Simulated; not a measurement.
# He in 1s1 2p1: an all-electron calculation

Aim: the levels, the sizes of the orbitals and the parts of the energy of neutral helium.

Method: non-relativistic Kohn-Sham, TPSS, spin-unpolarised, spherical densities, point nucleus. Code: a radial shooting solver on a logarithmic mesh, Libxc functionals.

### 1 The system

```
element       : helium (Z = 2)
charge        : 0
electrons     : 2
configuration : 1s1 2p1
```

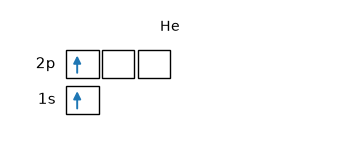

The shells outside the core, filled by Hund's rule for the drawing.

In the logs a row gives level, spin channel, occupation and eigenvalue; Etot, Ekin, Encl (electron-nucleus), Eh (Hartree) and Exc are energies, all in hartree; err is the last residual, it the number of iterations.

### 2 The run

Input:

```text
Z 2
configuration 1s1 2p1
relativity non-relativistic
functional tpss,tpss
spin unpolarised
nucleus point
```

Started as:

```bash
> python run_ks.py task.json out
```

All runs below come from this command, one after another.

Log:

```text
1s      1   1.0000          -1.20344866
2p      1   1.0000          -0.05561525
Etot -2.0262844139885683
Ekin 2.0042052145638394
Encl -4.380161263109878
Eh 0.9444915712828669
Exc -0.5948199367253966
err 6.930325472209179e-08
it 20
```

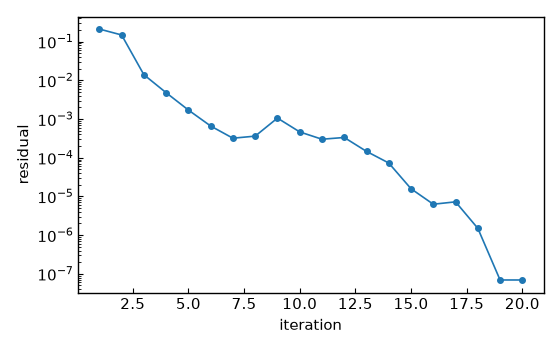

Residual of the self-consistent cycle.

### 3 Shells

Radial moments (bohr):

| level | occupation | energy (eV) | <r> | outermost maximum (interpolated) | 90 % within | nodes |
| --- | --- | --- | --- | --- | --- | --- |
| 1s | 1 | -32.748 | 0.7847 | 0.512 | 1.40 | 0 |
| 2p | 1 | -1.513 | 5.015 | 4.08 | 8.10 | 0 |

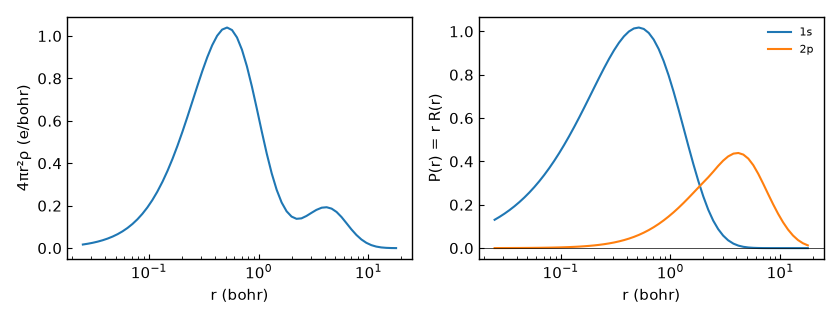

Left: shells in the radial density. Right: radial functions of the outer levels.

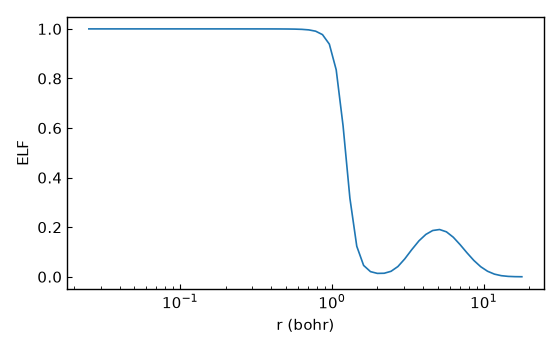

Electron localisation function against radius.

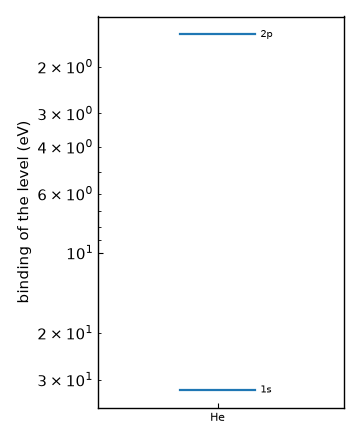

Level scheme on a logarithmic scale; filled levels blue, empty ones red.

Slater integrals of the outer shells (eV):

| integral | shells | value |
| --- | --- | --- |
| F0 | 2p, 2p | 4.939 |
| F2 | 2p, 2p | 2.342 |
| F0 | 2p, 1s | 6.894 |
| G1 | 2p, 1s | 0.478 |
| F0 | 1s, 1s | 32.674 |

X-ray form factor f at sin θ/λ (1/Å): 0.05: 1.57, 0.15: 0.88, 0.25: 0.70, 0.4: 0.46, 0.6: 0.23, 1: 0.07, 1.5: 0.02.

### 4 Summary of results

| quantity | value |
| --- | --- |
| total energy | -2.02628 hartree |
| exchange-correlation share of it | 29.36 % |
| −T/E | 0.9891 |
| highest occupied level | 2p, -1.513 eV |
| most extended occupied level | 2p, <r> = 5.02 bohr |
| radius at density 0.001 e/bohr³ | 3.91 bohr |
| maxima of the radial density | 2 |

The radial density shows 2 maxima for 2 occupied principal shells. This is not the tabulated ground configuration, so its levels and sizes aren't those of the ground state, and no measured value stands beside it.

The run behind this took 0.1 s on one thread (processor not recorded).
